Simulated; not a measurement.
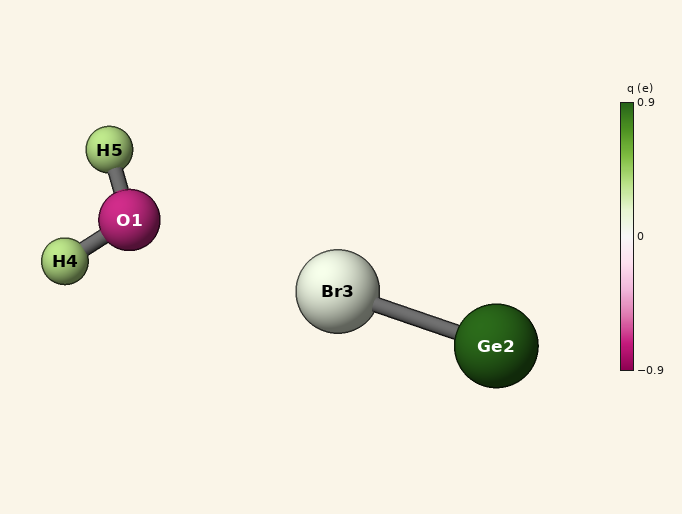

Atoms are coloured by their Mulliken charges. The species has charge +1 and is a spin singlet. The computed structure is the end point of a PBE0-D4/def2-TZVP optimisation. No frequency run is at hand to confirm it as a minimum. Method: RKS PBE0-D4/def2-TZVP.

Which atom carries the highest charge (most positive or least negative)?

Answer. Ge2 (0.88 e).

And the lowest?

Answer. O1 (−0.68 e).

Give the Mulliken charges atom by atom.

```tsv
atom	value (e)
O1	−0.68
Ge2	0.88
Br3	0.09
H4	0.36
H5	0.36
```

Mulliken values depend strongly on the basis set and can even reverse the polarity of a bond.

The PBE0-D4/def2-TZVP run behind this (5 atoms in its input) needed 30 s (wall time) on 2 threads of Arm Neoverse V2. The host was shared, and the program was a development build.
